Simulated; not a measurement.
```sh
dft run in.yaml --threads 2 --pin off --events-out ev --progress --plain --max-ram 4352MiB
```

```yaml
crystal:
  periodic: [false, false, false]
  atoms:
    - {symbol: C, position_ang: [-0.380740, 1.337513, 0.373211]}
    - {symbol: N, position_ang: [0.607265, -1.582768, 0.660535]}
    - {symbol: B, position_ang: [0.473497, -1.305183, -0.626318]}
    - {symbol: S, position_ang: [0.921702, 0.291941, 0.259325]}
    - {symbol: H, position_ang: [-1.232696, 1.174807, -0.283110]}
    - {symbol: H, position_ang: [-0.618237, 1.697499, 1.373499]}
    - {symbol: H, position_ang: [0.229199, -1.613806, -1.757143]}
basis:
  gaussian: {orbitals: "def2-TZVPPD.json"}
total_charge: -1
hamiltonian: {xc: r2scan, dispersion: d4}
```

Describe the molecule in this file.

Formula CH₃BNS⁻. This geometry has C1 symmetry. Coordination, clear cases only: 1 S trigonal pyramidal.

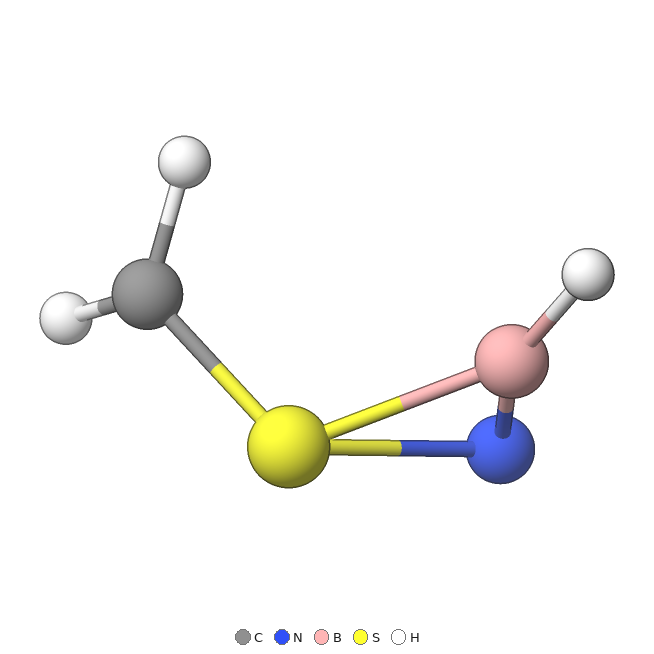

Cost: a run of the r2SCAN-D4/def2-TZVPPD calculation behind this (7 atoms in its input) took 6 s on 2 threads of Arm Neoverse V2. The host was shared, and the program was a development build.
